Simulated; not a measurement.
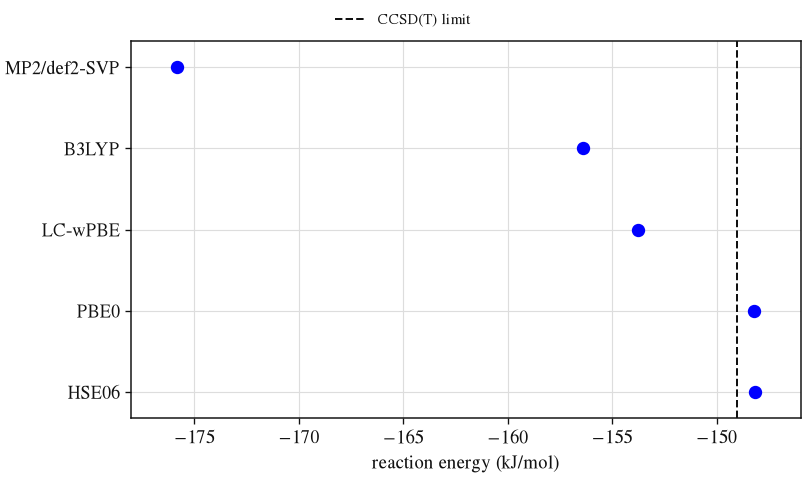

Electronic reaction energy of CH₆BClSi (CB([SiH3])Cl) + NH₃ (N) → CH₅BClN (CB(N)Cl) + SiH₄ ([SiH4]) (SMILES in brackets) at several levels (functionals in def2-TZVPP unless a basis is named), isolated molecules at PBE0-D4 triple-zeta geometries, minima by their frequencies, no zero-point or thermal terms. The line is frozen-core CCSD(T) at the basis limit (MP2 extrapolated from triple and quadruple zeta, plus CCSD(T) less MP2 in a smaller set). The distance of MP2/def2-SVP to the limit includes basis error.

What range do the values span, the line included?

From −175.8 kJ/mol (MP2/def2-SVP) to −148.2 kJ/mol (HSE06).

Give the values.

```tsv
level	kJ/mol	less CCSD(T) limit
MP2/def2-SVP	−175.8	−26.8
B3LYP	−156.4	−7.4
LC-wPBE	−153.8	−4.8
PBE0	−148.2	0.8
HSE06	−148.2	0.8
CCSD(T) limit	−149.0	0.0
```
